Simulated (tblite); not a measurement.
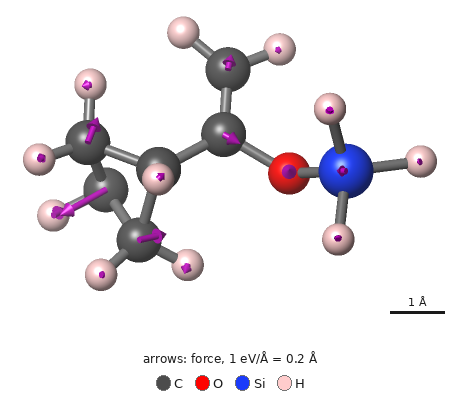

Starting geometry of C₆H₁₁OSi (multiplicity 2) with the computed forces as purple arrows. Style: ball-and-stick. Shown at a tilt.

All numbers below come from GFN2-xTB geometry optimisation, gas phase (tblite). 

> Is this structure relaxed? If not, where do the atoms go?

It isn't relaxed: the largest force vector, on a C atom, is 5.47 eV/Å. The final displacements have little in common with the starting forces (cosine between the two patterns 0.25). The largest move after the best rigid fit is that of the O atom, 1.19 Å. By element the largest moves are O 1.19 Å, H 0.92 Å, C 0.67 Å, Si 0.18 Å. Near-neighbour distances that change, for instance: O–Si 1.716 → 1.623 Å, C–O 1.416 → 1.356 Å, C–C 1.539 → 1.481 Å, C–H 1.128 → 1.071 Å. Among the angles between lasting bonds that change: C–C–H 106.0° → 132.0°, C–C–H 106.5° → 132.0°, C–O–Si 123.4° → 134.5°. Among other motions, torsion angles change about C–O by about 95°, O–Si by about 80°. The energy falls by 180.4 kJ/mol in 170 geometry steps.

The GFN2-xTB geometry optimisation behind this (19 atoms in its input) took 1.9 s of wall time on one thread of Arm Neoverse N1, with a peak memory of 0.18 GiB. The host was shared, so the time is rough.
